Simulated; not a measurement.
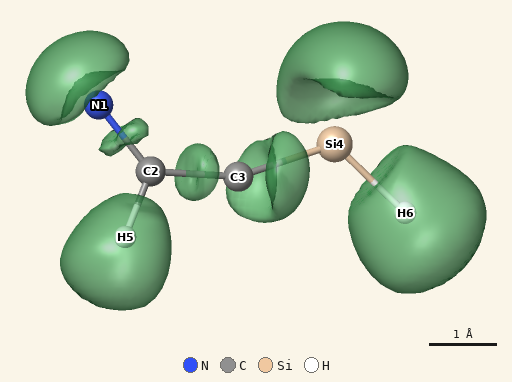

*C$_{2}$H$_{2}$NSi (SMILES [N]=CC#[SiH]) (doublet). Isosurface of the ELF at 0.85 (green), seen at a tilt. Core shells and regions of very low density are left out.*

⟨S²⟩ = 1.09, above the pure value of 0.75.

Method: UKS PBE0-D4/def2-SVP.

The calculation's input:

```
crystal:
  periodic: [false, false, false]
  atoms:
    - { symbol: "N", position_ang: [0.89148, -0.77989, 1.20279] }
    - { symbol: C, position_ang: [1.119, -0.52442, 0.02308] }
    - { symbol: C, position_ang: [0.10307, 0.18889, -0.77488] }
    - { symbol: Si, position_ang: [-1.41296, 0.70135, -0.16072] }
    - { symbol: H, position_ang: [2.02566, -0.77123, -0.53071] }
    - { symbol: H, position_ang: [-2.72625, 1.1853, 0.24045] }
magnetization:
  spin_polarized: true
  initial_magnetization: 1
basis:
  gaussian: { orbitals: def2-SVP }
hamiltonian:
  xc: pbe0
  dispersion: d4
relax:
  f_tol: 0.015
  max_steps: 40
output:
  orbitals: {}
```

Command:

```sh
dft run input.yaml --threads 1 --pin off --max-ram 2048MiB --backend cpu --events-out ev --progress --plain --runs-dir out
```

The fields are those of the relaxed geometry.

Q: Describe the localisation domains.

A: At this value the surface marks out one region between bonded C–C atoms (shared pairs), one region between bonded C–N atoms (shared pairs), one region between bonded C–Si atoms (shared pairs), two regions around hydrogen nuclei, one lobe on N, pointing away from the bonds (non-bonding electrons) and one lobe on Si, pointing away from the bonds (non-bonding electrons).

Values along some short contacts:
C–N (1.27 Å): the ELF peaks at about 0.90 between the atoms (a multiple bond). C–C (1.42 Å): the ELF peaks at about 0.95 between the atoms (a covalent bond).

The PBE0-D4/def2-SVP relaxation behind this (6 atoms in its input) took 56 s (wall time) on one thread of Arm Neoverse V1, with a peak memory of 0.17 GiB. The host was shared with other jobs. The program was a development build.
